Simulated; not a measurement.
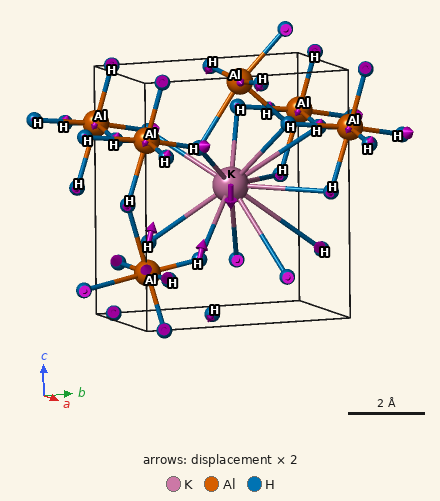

This is a relaxation of solid KAl$_{3}$H$_{9}$ (a generated structure, set up in P1) (coarse preliminary run). The starting structure is drawn; purple arrows show the displacements (the part carried along by the change of the cell is left out), 2 times their true length.

The picture is a ball-and-stick view of the cell of the calculation, seen slightly off an axis.

All numbers below come from DFT PBE, scalar-relativistic, plane waves, PAW. (plane-wave cutoff 420 eV; k-point mesh 6 × 4 × 4; occupations gaussian; smearing width 0.2 eV; no spin polarisation; cell and atoms relaxed; force threshold 0.025 eV/Å; at most 60 steps)

> What happened in the run?

After 6 accepted moves (8 points after the start) the energy has fallen by 1.117 eV per cell of the calculation. Largest force component: 3.4 eV/Å at the start, 0.011 eV/Å at the end. The pressure goes from 3.47 to 0.02 GPa. The line search rejected the trial step at point 5 of the run, counted from 0. At 1 point the geometry stayed and the basis and grid were re-selected for the new cell (energy shift of 5.1 meV per cell of the calculation at most each time). The K atom moves most relative to the cell: 0.37 Å roughly along [−1 0 −2]. By element the largest moves are K 0.37 Å, H 0.29 Å, Al 0.21 Å. The volume changes by +2.7 %, with a 3.520 → 3.562 Å (+1.2 %), b 5.895 → 5.848 Å (−0.8 %), c 6.617 → 6.769 Å (+2.3 %), α 89.8° → 92.2°, β 91.2° → 90.0°, γ 91.6° → 90.1°. Near-neighbour distances that change, for instance: H–K 2.404 → 2.902 Å, H–K 2.953 → 2.584 Å, H–K 2.588 → 2.954 Å, H–K 3.341 → 3.004 Å. Bond angles that change, for instance: K–H–Al 143.6° → 125.9°, H–K–H 142.3° → 156.8°, H–Al–H 105.0° → 91.9°. The space group, which depends on the tolerance, stays P1 (No. 1). The run took 2.3 min on 1 thread of Arm Neoverse V2 (shared host), peak memory 0.44 GiB.
